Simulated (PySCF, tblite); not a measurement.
# C₇H₁₀NP: geometry, infrared bands and NMR shifts

Wanted: the infrared bands and NMR shifts of C₇H₁₀NP (`CN(C)c1ccpcc1`), by calculation.

Computed with tblite 0.8.0 and PySCF 2.14.0, with density-fitted response routines of our own, on a single molecule in the gas phase. Atoms count from 0, in the outputs and in this text.

## (1) The molecule as given

19 atoms, charge 0, multiplicity 1; geometry from: force field or distance geometry start.

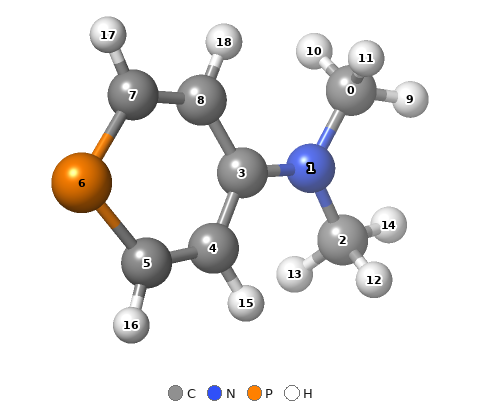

As it starts; carbon grey, nitrogen blue, phosphorus orange, hydrogen white, atoms numbered.

## (2) Relaxing the molecule with GFN2-xTB

The job: settings as JSON, then the geometry in Å.

```
{"job": {"kind": "relax", "xc": "GFN2-xTB", "basis": "xTB"}, "charge": 0, "multiplicity": 1}
C     -1.745200    -1.268100     0.590200
N     -1.096600    -0.150600    -0.093700
C     -1.919500     0.738500    -0.868500
C      0.289200     0.048600     0.011600
C      0.880200     1.254100    -0.399200
C      2.232200     1.599900    -0.370300
P      3.554400     0.507600     0.262100
C      2.520100    -0.921400     0.726200
C      1.130100    -0.974400     0.555400
H     -2.848600    -1.163600     0.570100
H     -1.509500    -2.217700     0.105200
H     -1.475900    -1.312500     1.650900
H     -2.033300     1.715100    -0.366400
H     -1.513900     0.883700    -1.880400
H     -2.942900     0.349500    -1.002600
H      0.230500     2.038900    -0.789900
H      2.547300     2.581100    -0.724600
H      3.023800    -1.792500     1.143900
H      0.667600    -1.906900     0.872500
```

Run with:

```console
OMP_NUM_THREADS=1 python probes_run.py task.json out
```

The driver reads the jobs from task.json and runs them one after another.

**Question.** This job is followed by: GFN2-xTB harmonic vibrations, gas phase; GIAO PBE0/pcSseg-1 NMR shielding, non-relativistic, gas phase. What will the session give for the following? strongest single infrared mode (GFN2-xTB); zero-point energy (GFN2-xTB); ¹³C shifts against TMS (PBE0/pcSseg-1, means over atoms taken as alike); ¹H shifts against TMS (PBE0/pcSseg-1, means over atoms taken as alike); ¹⁵N shifts against NH3 (PBE0/pcSseg-1); ³¹P shifts against H3PO4 (PBE0/pcSseg-1); surface potential, least and greatest.

**Answer**, as computed:

| quantity | value |
| --- | --- |
| strongest single infrared mode (GFN2-xTB) | 1575 cm⁻¹, 353 km/mol |
| zero-point energy (GFN2-xTB) | 95.7 kcal/mol |
| ¹³C shifts against TMS (PBE0/pcSseg-1, means over atoms taken as alike) | 165.5, 152.0, 121.8, 41.8 ppm |
| ¹H shifts against TMS (PBE0/pcSseg-1, means over atoms taken as alike) | 9.03, 7.29, 3.18 ppm |
| ¹⁵N shifts against NH3 (PBE0/pcSseg-1) | 72.1 ppm |
| ³¹P shifts against H3PO4 (PBE0/pcSseg-1) | 147.1 ppm |
| surface potential, least and greatest | -1.15 V and 1.24 V |

The optimisation took 36 steps and gained 0.388 eV; among the close pairs (by a distance rule), C5–P6 changed most, from 1.828 to 1.735 Å. The lowest mode is slightly imaginary (9i cm⁻¹), a soft motion within the noise of the Hessian, so the minimum is not strictly shown. The strongest single mode, at 1575 cm⁻¹, is spread over many atoms; the largest shares are those of C8, C4. Unscaled tight-binding wavenumbers are off by several per cent, some by more. Its intensities can rank the bands wrongly. At PBE0/pcSseg-1: Shielding is most anisotropic at P6 (span 565 ppm, paramagnetic term -795 ppm). NICS(1)zz of -24 ppm above the planar ring from C3 marks a diatropic (aromatic) ring current. At PBE0/pcSseg-1, counted by nearest atom on the grid, the HOMO lies on P6 28 %; N1 27 %, the LUMO on P6 37 %; C3 18 %.

Wall-clock with 19 atoms in the input: PBE0/pcSseg-1 NMR shielding in PySCF, 46 s, on one thread of Arm Neoverse V1. The hosts were shared with other jobs.
